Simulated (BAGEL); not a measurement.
**UHF/STO-3G (density fitting with qzvpp-jkfit) run of CH3S2 (methyldithio radical)**

Aim: the electronic atomisation energy of CH3S2 (methyldithio radical) at UHF/STO-3G (density fitting with qzvpp-jkfit), from 4 runs. 

Program for the calculation: BAGEL 1.2.2.

11 further runs of the same task are left out: 11 set aside as unsound or not needed.

**1. Starting point**

CH3S2 has 6 atoms, charge 0, and is taken as a doublet. SMILES: `CS[S]`. The shape is that of a PBE0-D4/def2-TZVP optimisation.

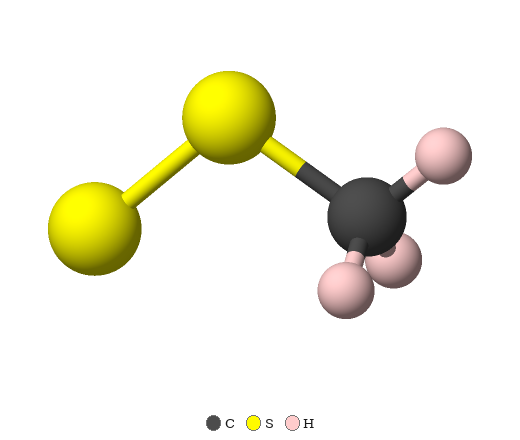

Viewed from a chosen angle; carbon dark grey, sulfur yellow, hydrogen pink.

**2. A single-point energy at UHF/STO-3G (density fitting with qzvpp-jkfit)**

The input, calc.json:

```json
{ "bagel": [

{
  "title": "molecule",
  "basis": "sto-3g",
  "df_basis": "qzvpp-jkfit",
  "angstrom": true,
  "geometry": [
    { "atom": "C", "xyz": [   -0.338500,    0.445000,   -0.186900 ] },
    { "atom": "S", "xyz": [    0.027700,   -0.841400,    1.023300 ] },
    { "atom": "S", "xyz": [    1.608000,   -1.765400,    0.369700 ] },
    { "atom": "H", "xyz": [   -1.223700,    0.978400,    0.164800 ] },
    { "atom": "H", "xyz": [    0.505800,    1.129500,   -0.260400 ] },
    { "atom": "H", "xyz": [   -0.537100,   -0.010200,   -1.156500 ] }
  ]
},
{
  "title": "uhf",
  "nopen": 1
},
{
  "title": "print",
  "file": "orbitals.molden",
  "orbitals": true
}

]}
```

Command:

```console
$ BAGEL_NUM_THREADS=1 BAGEL calc.json > calc.out
```

The program printed:

```text
* using 1 threads per process

  ===============================================================
  ===============================================================

  *** Geometry ***

  { "atom" : "C", "xyz" : [     -0.639672,      0.840928,     -0.353190 ] },
  { "atom" : "S", "xyz" : [      0.052345,     -1.590016,      1.933757 ] },
  { "atom" : "S", "xyz" : [      3.038680,     -3.336123,      0.698632 ] },
  { "atom" : "H", "xyz" : [     -2.312458,      1.848908,      0.311427 ] },
  { "atom" : "H", "xyz" : [      0.955823,      2.134446,     -0.492085 ] },
  { "atom" : "H", "xyz" : [     -1.014972,     -0.019275,     -2.185468 ] },

  Number of auxiliary basis functions:      385

  Since a DF basis is specified, we compute 2- and 3-index integrals:
    o Being stored without compression. Storage requirement is 0.002 GB

  Number of basis functions:       26
  Number of electrons      :       41

    * METHOD: MOLECULE                             0.12

  *** Open-shell HF ***

  === Nuclear Repulsion ===
   142.5586837129

      * DIIS with orbital gradients will be used.

  === UHF iteration (sto-3g) ===
      0       -825.40413175          0.02476463           0.03
      1       -825.46667512          0.01078918           0.03
      2       -825.47811753          0.00347607           0.03
      3       -825.48181560          0.00273726           0.03
      4       -825.48516684          0.00108988           0.03
      5       -825.48578533          0.00012170           0.03
      6       -825.48579715          0.00003170           0.03
      7       -825.48580032          0.00000841           0.03
      8       -825.48580271          0.00000257           0.03
      9       -825.48580345          0.00000174           0.03
     10       -825.48580408          0.00000124           0.02
     11       -825.48580428          0.00000035           0.03
     12       -825.48580428          0.00000008           0.04
     13       -825.48580428          0.00000004           0.02
     14       -825.48580428          0.00000001           0.04
     15       -825.48580428          0.00000001           0.04
    * SCF iteration converged.

    * S^2 (UHF) is 0.7526

    * Permanent dipole moment:
           (    0.108445,    -0.295230,     0.249430) a.u.

    * METHOD: UHF                                  0.56

    * METHOD: PRINT                                0.00

  ===============================================================
```

Wall time 2.1 s (1 thread of Intel Xeon Platinum 8488C (Sapphire Rapids), shared host); peak memory 0.08 GiB.

**3. The C atom**

The input, input.json:

```json
{ "bagel": [

{
  "title": "molecule",
  "basis": "sto-3g",
  "df_basis": "qzvpp-jkfit",
  "angstrom": "true",
  "geometry": [
    { "atom": "C", "xyz": [       0.000000,       0.000000,       0.000000 ] }
  ]
},

{
  "title": "uhf",
  "charge": 0,
  "nopen": 2
},

{
  "title": "print",
  "file": "orbitals.molden",
  "orbitals": "true"
}

]}
```

Run the same way, it converges to -37.19852 Eh (log not shown).

**4. The H atom**

The input, input.json:

```json
{ "bagel" : [

{
  "title" : "molecule",
  "basis" : "sto-3g",
  "df_basis" : "qzvpp-jkfit",
  "angstrom" : true,
  "geometry" : [
    { "atom" : "H", "xyz" : [       0.000000,       0.000000,       0.000000 ] }
  ]
},

{
  "title" : "uhf",
  "nopen" : 1
},

{
  "title" : "print",
  "file" : "orbitals.molden",
  "orbitals" : true
}

]}
```

Run the same way, it converges to -0.46658 Eh (log not shown).

**5. The S atom, same level**

The input, job.json:

```json
{ "bagel" : [

{
  "title" : "molecule",
  "basis" : "sto-3g",
  "df_basis" : "qzvpp-jkfit",
  "angstrom" : "true",
  "geometry" : [
    { "atom" : "S", "xyz" : [    0.000000,    0.000000,    0.000000 ] }
  ]
},
{ "title" : "uhf", "nopen" : 2 },
{ "title" : "print", "file" : "orbitals.molden", "orbitals" : "true" }

]}
```

Command:

```console
$ BAGEL_NUM_THREADS=1 BAGEL job.json > job.out
```

The program printed:

```text
* using 1 threads per process

  ===============================================================
  ===============================================================

  *** Geometry ***

  { "atom" : "S", "xyz" : [      0.000000,      0.000000,      0.000000 ] },

  Number of auxiliary basis functions:      128

  Since a DF basis is specified, we compute 2- and 3-index integrals:
    o Being stored without compression. Storage requirement is 0.000 GB

  Number of basis functions:        9
  Number of electrons      :       16

    * METHOD: MOLECULE                             0.02

  *** Open-shell HF ***

  === Nuclear Repulsion ===
     0.0000000000

      * DIIS with orbital gradients will be used.

  === UHF iteration (sto-3g) ===
      0       -393.13037362          0.00455254           0.00
      1       -393.13041183          0.00041789           0.00
      2       -393.13041215          0.00003833           0.00
      3       -393.13041215          0.00000000           0.00
    * SCF iteration converged.

    * S^2 (UHF) is 2.0000

    * Permanent dipole moment:
           (    0.000000,    -0.000000,    -0.000000) a.u.

    * METHOD: UHF                                  0.03

    * METHOD: PRINT                                0.00

  ===============================================================
```

Run time: 1.3 s. Hardware: 1 thread of Intel Xeon Platinum 8488C (Sapphire Rapids), shared host; peak memory 0.08 GiB.

**6. Summary of results**

Level: UHF/STO-3G (density fitting with qzvpp-jkfit).

| quantity | value |
| --- | --- |
| molecule: total energy | -825.48580 Eh |
| molecule: dipole moment | 1.02 D |
| molecule: ⟨S²⟩ | 0.753 |
| C atom: total energy | -37.19852 Eh |
| C atom: dipole moment | 0.00 D |
| C atom: ⟨S²⟩ | 2.000 |
| H atom: total energy | -0.46658 Eh |
| H atom: dipole moment | 0.00 D |
| H atom: ⟨S²⟩ | 0.750 |
| S atom: total energy | -393.13041 Eh |
| S atom: dipole moment | 0.00 D |
| S atom: ⟨S²⟩ | 2.000 |
| electronic atomisation energy | 17.054 eV |

**Reading.** Taking the molecule apart into free atoms costs 17.05 eV (1645 kJ/mol), before zero-point energy and without spin-orbit coupling. Hartree–Fock lacks the correlation of the bonding pairs, which as a rule makes this value much too low; in minimal bases other errors can mask that. In a minimal basis such a difference can be off by several eV, whatever the method.
